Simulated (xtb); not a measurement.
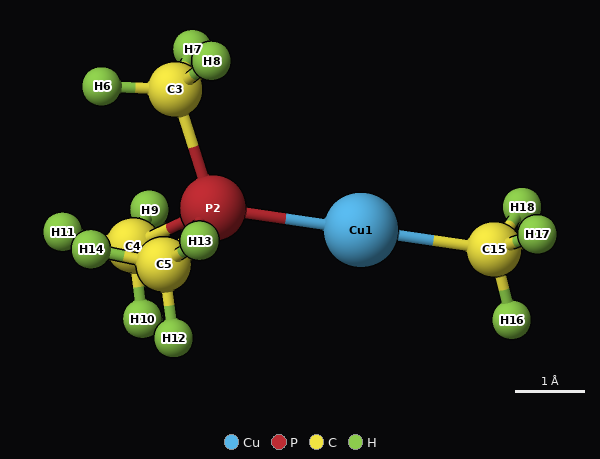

**Figure 1.** The input geometry (ball-and-stick view, seen at a tilt; atoms are numbered from 1 in the order of the input). Sticks mark near contacts. Bond lengths as drawn: Cu–P 2.22 Å, C–Cu 1.99 Å, C–H 1.09 to 1.10 Å and C–P 1.84 Å.

Molecular dynamics, with input and output: C₄H₁₂CuP (part 1 of 2)

- system: C₄H₁₂CuP (Cu(PMe3)Me)
- method: GFN2-xTB (xtb 6.7.1)

The geometry was optimised with GFN2-xTB.

### Input (coord)
```
$coord
      0.005782561941      0.003061356322     -3.242675543552  cu
     -0.005026671492      0.005140055059      0.946412637735  p
      3.067006603006      0.334972852851      2.522255253061  c
     -1.831787121645      2.499484053259      2.518570287117  c
     -1.257348174281     -2.825783063198      2.510916896313  c
      2.852371509771      0.306721447288      4.570170351579  h
      3.932633448914      2.109690245532      1.941599106747  h
      4.293457755150     -1.209462514283      1.933567770717  h
     -1.101974892314      4.334275839442      1.938178702461  h
     -3.798840839290      2.365993799815      1.927955284127  h
     -1.710334423615      2.322473407165      4.566674358248  h
     -3.207828993813     -3.112681283439      1.919942845359  h
     -0.153502453103     -4.460925284314      1.924610468886  h
     -1.175617519391     -2.633503430017      4.559587885281  h
      0.020257864056     -0.008031336030     -7.006197401573  c
     -1.870507609938      0.045806961261     -7.851528588901  h
      0.921883992637     -1.678964969946     -7.835409225058  h
      1.019393860668      1.601731863233     -7.844593294024  h
$end
```

### File detailed.inp
```
$md
   temp=300
   time=0.2
   step=0.1
   dump=20
   hmass=1
   shake=0
   nvt=false
$end
```

Run on 1 thread of Intel Xeon @ 2.50GHz (Skylake/Cascade Lake), 189 GiB of memory available, shared host.

Launched with:
```bash
xtb -I detailed.inp --md --gfn 2 -- coord | tee coord.out
```

### Log
```
* xtb version 6.7.1
   ID    Z sym.   atoms
    1   29 cu     1
    2   15 p      2
    3    6 c      3-5, 15
    4    1 h      6-14, 16-18

           -------------------------------------------------
          |                Calculation Setup                |
           -------------------------------------------------

          program call               : xtb -I detailed.inp --md --gfn 2 -- coord
          coordinate file            : coord
          omp threads                :                     1

           -------------------------------------------------
          |                 G F N 2 - x T B                 |
           -------------------------------------------------

      * Hamiltonian:
        H0-scaling (s, p, d)           1.850000    2.230000    2.230000
        zeta-weighting                 0.500000
      * Dispersion:
        s8                             2.700000
        a1                             0.520000
        a2                             5.000000
        s9                             5.000000
      * Repulsion:
        kExp                           1.500000    1.000000
        rExp                           1.000000
      * Coulomb:
        alpha                          2.000000
        third order                    shell-resolved
        anisotropic                    true
        a3                             3.000000
        a5                             4.000000
        cn-shift                       1.200000
        cn-exp                         4.000000
        max-rad                        5.000000

          ...................................................
          :                      SETUP                      :
          :.................................................:
          :  # basis functions                  48          :
          :  # atomic orbitals                  46          :
          :  # shells                           26          :
          :  # electrons                        44          :
          :  max. iterations                   250          :
          :  Hamiltonian                  GFN2-xTB          :
          :  restarted?                      false          :
          :  GBSA solvation                  false          :
          :  PC potential                    false          :
          :  electronic temp.          300.0000000     K    :
          :  accuracy                    1.0000000          :
          :  -> integral cutoff          0.2500000E+02      :
          :  -> integral neglect         0.1000000E-07      :
          :  -> SCF convergence          0.1000000E-05 Eh   :
          :  -> wf. convergence          0.1000000E-03 e    :
          :  Broyden damping             0.4000000          :
          :  net charge                          0          :
          :  unpaired electrons                  0          :
          ...................................................

 iter      E             dE          RMSdq      gap      omega  full diag
   1    -21.2503951 -0.212504E+02  0.505E+00    6.07       0.0  T
   2    -21.3150674 -0.646723E-01  0.364E+00    4.36       1.0  T
   3    -21.3190046 -0.393718E-02  0.191E+00    4.02       1.0  T
   4    -21.3205316 -0.152707E-02  0.935E-01    3.42       1.0  T
   5    -21.3211359 -0.604262E-03  0.426E-01    3.44       1.0  T
   6    -21.3212087 -0.728512E-04  0.192E-01    3.39       1.0  T
   7    -21.3212341 -0.253343E-04  0.350E-02    3.35       1.0  T
   8    -21.3212348 -0.751021E-06  0.203E-02    3.35       1.2  T
   9    -21.3212352 -0.373573E-06  0.862E-03    3.34       2.7  T
  10    -21.3212353 -0.733543E-07  0.353E-03    3.35       6.7  T
  11    -21.3212353 -0.140496E-07  0.127E-03    3.35      18.6  T
  12    -21.3212353 -0.258158E-08  0.369E-04    3.35      63.9  T
  13    -21.3212353 -0.254630E-09  0.904E-05    3.35     260.6  T

   *** convergence criteria satisfied after 13 iterations ***

         #    Occupation            Energy/Eh            Energy/eV
      -------------------------------------------------------------
         1        2.0000           -0.6991839             -19.0258
       ...           ...                  ...                  ...
        16        2.0000           -0.3891065             -10.5881
        17        2.0000           -0.3470065              -9.4425
        18        2.0000           -0.3205485              -8.7226
        19        2.0000           -0.3205454              -8.7225
        20        2.0000           -0.2988982              -8.1334
        21        2.0000           -0.2977727              -8.1028
        22        2.0000           -0.2977720              -8.1028 (HOMO)
        23                         -0.1747954              -4.7564 (LUMO)
        24                         -0.1747805              -4.7560
        25                         -0.0208959              -0.5686
        26                         -0.0042138              -0.1147
        27                         -0.0041436              -0.1128
       ...                                ...                  ...
        46                          0.8714881              23.7144
      -------------------------------------------------------------
                  HL-Gap            0.1229765 Eh            3.3464 eV
             Fermi-level           -0.2362837 Eh           -6.4296 eV

 SCC (total)                   0 d,  0 h,  0 min,  0.036 sec
 SCC setup                      ...        0 min,  0.000 sec (  0.691%)
 Dispersion                     ...        0 min,  0.000 sec (  0.660%)
 classical contributions        ...        0 min,  0.000 sec (  0.182%)
 integral evaluation            ...        0 min,  0.005 sec ( 13.522%)
 iterations                     ...        0 min,  0.018 sec ( 49.458%)
 molecular gradient             ...        0 min,  0.013 sec ( 34.597%)
 printout                       ...        0 min,  0.000 sec (  0.798%)

         :::::::::::::::::::::::::::::::::::::::::::::::::::::
         ::                     SUMMARY                     ::
         :::::::::::::::::::::::::::::::::::::::::::::::::::::
         :: total energy             -21.079537115001 Eh    ::
         :: gradient norm              0.000044947366 Eh/a0 ::
         :: HOMO-LUMO gap              3.346361164018 eV    ::
         ::.................................................::
         :: SCC energy               -21.321186001394 Eh    ::
         :: -> isotropic ES            0.019827698390 Eh    ::
         :: -> anisotropic ES          0.006086768989 Eh    ::
         :: -> anisotropic XC         -0.011362517981 Eh    ::
         :: -> dispersion             -0.011462727399 Eh    ::
         :: repulsion energy           0.241648886392 Eh    ::
         :: add. restraining           0.000000000000 Eh    ::
         :: total charge              -0.000000000000 e     ::
         :::::::::::::::::::::::::::::::::::::::::::::::::::::

           -------------------------------------------------
          |                Property Printout                |
           -------------------------------------------------

    * Orbital Energies and Occupations

         #    Occupation            Energy/Eh            Energy/eV
      -------------------------------------------------------------
         1        2.0000           -0.6991839             -19.0258
       ...           ...                  ...                  ...
        10        2.0000           -0.5024277             -13.6718
        11        2.0000           -0.4936280             -13.4323
        12        2.0000           -0.4631920             -12.6041
        13        2.0000           -0.4631911             -12.6041
        14        2.0000           -0.4351797             -11.8418
        15        2.0000           -0.3891102             -10.5882
        16        2.0000           -0.3891065             -10.5881
        17        2.0000           -0.3470065              -9.4425
        18        2.0000           -0.3205485              -8.7226
        19        2.0000           -0.3205454              -8.7225
        20        2.0000           -0.2988982              -8.1334
        21        2.0000           -0.2977727              -8.1028
        22        2.0000           -0.2977720              -8.1028 (HOMO)
        23                         -0.1747954              -4.7564 (LUMO)
        24                         -0.1747805              -4.7560
        25                         -0.0208959              -0.5686
        26                         -0.0042138              -0.1147
        27                         -0.0041436              -0.1128
        28                          0.0646647               1.7596
        29                          0.0993565               2.7036
        30                          0.0996553               2.7118
        31                          0.1166821               3.1751
        32                          0.1534798               4.1764
        33                          0.1535272               4.1777
       ...                                ...                  ...
        46                          0.8714881              23.7144
      -------------------------------------------------------------
                  HL-Gap            0.1229765 Eh            3.3464 eV
             Fermi-level           -0.2362837 Eh           -6.4296 eV

     #   Z          covCN         q      C6AA      α(0)
     1  29 cu       1.767    -0.076   150.697    27.953
     2  15 p        3.717     0.021   159.294    22.672
     3   6 c        3.700    -0.107    22.723     6.817
     4   6 c        3.700    -0.107    22.723     6.817
     5   6 c        3.700    -0.107    22.723     6.817
     6   1 h        0.925     0.067     2.114     2.274
     7   1 h        0.926     0.070     2.088     2.260
     8   1 h        0.926     0.070     2.088     2.260
     9   1 h        0.926     0.070     2.088     2.260
    10   1 h        0.926     0.070     2.088     2.260
    11   1 h        0.925     0.067     2.114     2.274
    12   1 h        0.926     0.070     2.088     2.260
    13   1 h        0.926     0.070     2.088     2.260
    14   1 h        0.925     0.067     2.114     2.274
    15   6 c        3.611    -0.198    25.011     7.221
    16   1 h        0.924    -0.015     3.335     2.856
    17   1 h        0.924    -0.015     3.335     2.856
    18   1 h        0.924    -0.015     3.335     2.856

 Mol. C6AA /au·bohr⁶  :       3852.401909
 Mol. C8AA /au·bohr⁸  :     135951.368109
 Mol. α(0) /au        :        107.244254

Wiberg/Mayer (AO) data.
largest (>0.10) Wiberg bond orders for each atom

 ---------------------------------------------------------------------------
     #   Z sym  total        # sym  WBO       # sym  WBO       # sym  WBO
```

The xtb run behind this (18 atoms in its input) needed 48 s on one thread of Intel Xeon at 2.5 GHz (Skylake/Cascade Lake). The machine was shared with other jobs.
